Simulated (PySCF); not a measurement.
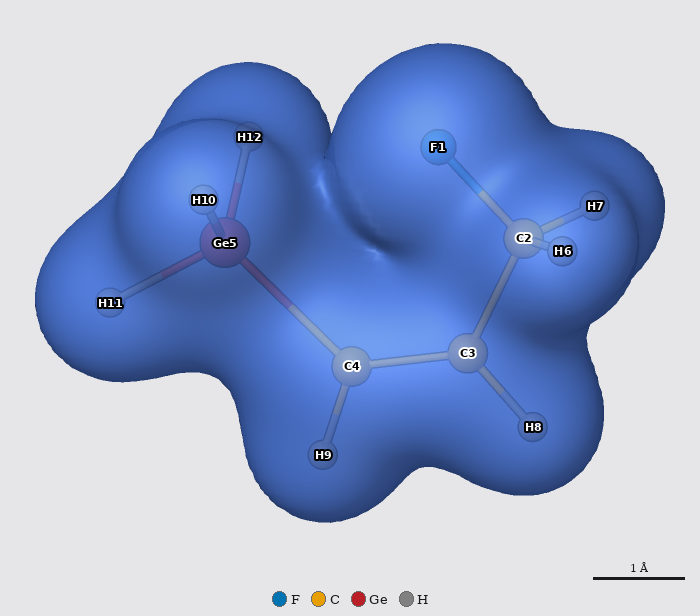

C$_{3}$H$_{7}$FGe (SMILES FC/C=[CH]\[GeH3]). Isosurface of the total electron density at 0.1 e/Å³ (blue), seen at a tilt.

Geometry: GFN2-xTB.

Computed with PySCF, mPW1PW91/pcSseg-1, SCF density, in a dimethylsulfoxide solvent model, non-relativistic.

```xyz
12

F    -0.6256   -1.4740    0.4299
C    -1.5657   -0.6061   -0.0807
C    -0.9512    0.7028   -0.4495
C     0.3308    1.0008   -0.3117
Ge    1.7336   -0.1606    0.3941
H    -2.3333   -0.4786    0.6922
H    -2.0086   -1.0956   -0.9566
H    -1.6692    1.4086   -0.8518
H     0.6489    1.9892   -0.6178
H     1.5048   -0.5361    1.8169
H     3.0041    0.6375    0.3334
H     1.9327   -1.3886   -0.4244
```

**How is the density connected at this value?**

At this value the surface is in one piece. It bridges the sampled C–C (1.32 Å), C–F (1.38 Å), C–Ge (1.95 Å) and C–H (1.08 Å) contacts, where the density stays above the isovalue. On the grid the lowest density along these lines, outside the cores, is 2.3 e/Å³ (C–C, 1.32 Å), 1.6 e/Å³ (C–F, 1.38 Å), 0.86 e/Å³ (C–Ge, 1.95 Å) and 1.9 e/Å³ (C–H, 1.08 Å).

The mPW1PW91/pcSseg-1 NMR shielding run behind this (12 atoms in its input) took 19 s of wall time on one thread of Arm Neoverse V2, with a peak memory of 0.81 GiB. The host was shared, so the time is rough.
